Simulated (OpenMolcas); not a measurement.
**SiF4: excited-state calculation**

SiF4, computed with CASPT2/ANO-L-VDZP (OpenMolcas 26.06).

The run did not end well. The geometry comes from this level: PBE0-D4/def2-TZVP.

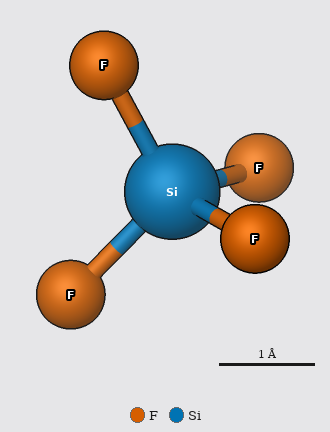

Fig. 1: The structure (ball-and-stick view, seen at a tilt). Bond lengths as drawn: F–Si 1.56 Å.

## Input
```
&GATEWAY
  XBAS
  F.ANO-L-VDZP
  Si.ANO-L-VDZP
  End of Basis
  ZMAT
  F1
  Si2 1 1.561773
  F3 2 1.561777 1 109.46955
  F4 2 1.561773 1 109.472 3 -120.00035
  F5 2 1.561779 1 109.47197 3 120.00071
  End of ZMAT
  RICD

&SEWARD

&RASSCF
  FileOrb=$CurrDir/step2.RasOrb
  Spin=1
  Nactel=4 0 0
  Inactive=23
  Ras2=4
  CIRoot=3 3 1
  OrbListing=Nothing
  OrbAppear=Compact

&CASPT2
  Multistate=all
```

Command:
```bash
export MOLCAS_MEM=2
pymolcas step14.input > step14.log
```

## Log
```
--- Start Module: gateway ---

                                              &GATEWAY

                       available to each process: 2.0 MB of memory, 1 thread

---------------------------------------------------------------------------------------------
  Nr.	 Label		Type		Offset		Length	   Atime	  Address
---------------------------------------------------------------------------------------------
  1	FILETABL    	CHAR	-30331581780552	       26929           5	[0x55557da200c0]
  2	DBSC        	CHAR	    -297833208	     1456001          58	[0x70eb8b09c010]
---------------------------------------------------------------------------------------------
Maximal available memory for Molcas = 517070
 ?mma_allo_?D: error: out-of-memory
 label: Shells
  available (kB):          517
  required  (kB):          792

--- Stop Module: gateway /rc=-6 ---

.########################.
.# Non-zero return code #.
.########################.

    Timing: Wall=0.12 User=0.07 System=0.03
```

## What the run reported

- outcome: ended with an error
- hardware: 1 thread of AMD EPYC (Zen 3), 176 GiB of memory available, shared host
- wall time: 0.53 s
- peak memory: 0.081 GiB

Some settings of this run were drawn to be unusual or wrong (mem set to 2 (from default)). The run ended with an error.
